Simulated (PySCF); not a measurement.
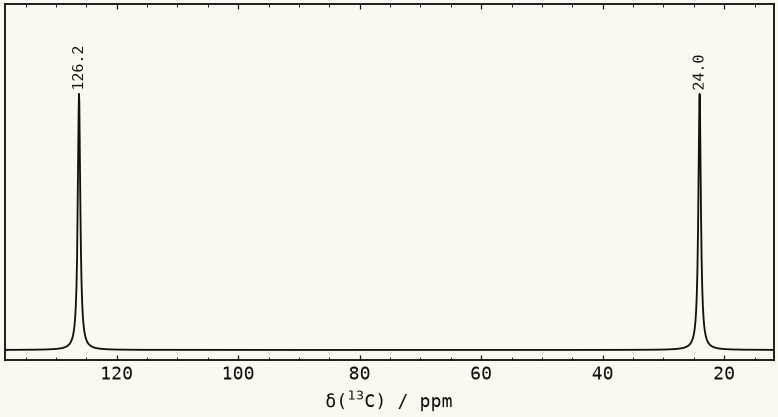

GIAO shifts, WP04/pcSseg-2 (IEF-PCM chloroform), PySCF, at a PBE0-D3(BJ)/def2-TZVP geometry (no frequency check), against TMS for ¹³C computed at the same level. fully decoupled, line heights follow the number of nuclei, widths are arbitrary (no quadrupolar broadening); values of one conformer, averaged over methyl-type rotors and exact or near symmetry.

Question: Which structure fits the spectrum?
A. C₂H₃NS (methyl thiocyanate), SMILES CSC#N
B. C₄H₄O, SMILES C#CC(C)=O
C. C₃H₅N (1-azetine), SMILES C1=NCC1
D. C₅H₃N, SMILES C#C/C=C/C#N

Answer: A. Its ¹³C signals: 126.2 (1 C), 24.0 (1 C) ppm.

Cost: 4 timed runs behind this (WP04/pcSseg-2 NMR shielding) took 15 to 29 s of wall time each, on one thread of various AMD EPYC, Arm Neoverse and Intel Xeon processors. Shared hosts.
